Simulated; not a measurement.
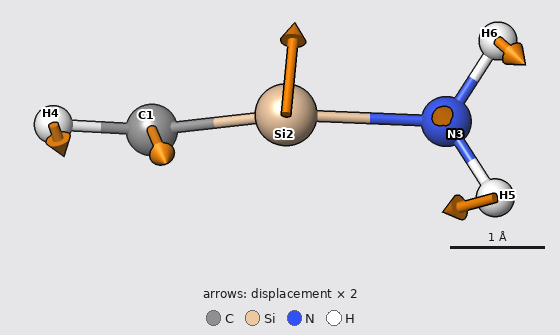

This is a relaxation of CH$_{3}$NSi. The starting structure is drawn; orange arrows show the displacements, 2 times their true length. The two geometries are superimposed by the best rigid fit.

The picture is a ball-and-stick view, seen face on.

Theory: RKS PBE0-D4/def2-TZVP. (force threshold 0.005 eV/Å; at most 200 steps)

Describe the change and its energy.

Answer. Over 12 accepted moves (15 points after the start) the energy falls by 10.8 kJ/mol. The largest force component goes from 0.64 to 0.0027 eV/Å. The line search rejected the trial steps at points 3, 7, 12 of the run, counted from 0. The atom that moves furthest after the best rigid fit is Si2 (0.59 Å). Largest moves by element: Si 0.59 Å, C 0.40 Å, H 0.36 Å, N 0.16 Å. Near-neighbour distances that change, for instance: Si2–N3 1.731 → 1.691 Å, C1–Si2 1.673 → 1.645 Å, C1–H4 1.104 → 1.078 Å, N3–H6 1.024 → 1.004 Å. Bond angles that change, for instance: Si2–C1–H4 130.8° → 145.6°, C1–Si2–N3 139.3° → 132.1°, Si2–N3–H5 118.8° → 123.5°. The run took 26 s on 2 threads of Arm Neoverse V2, on a shared host.
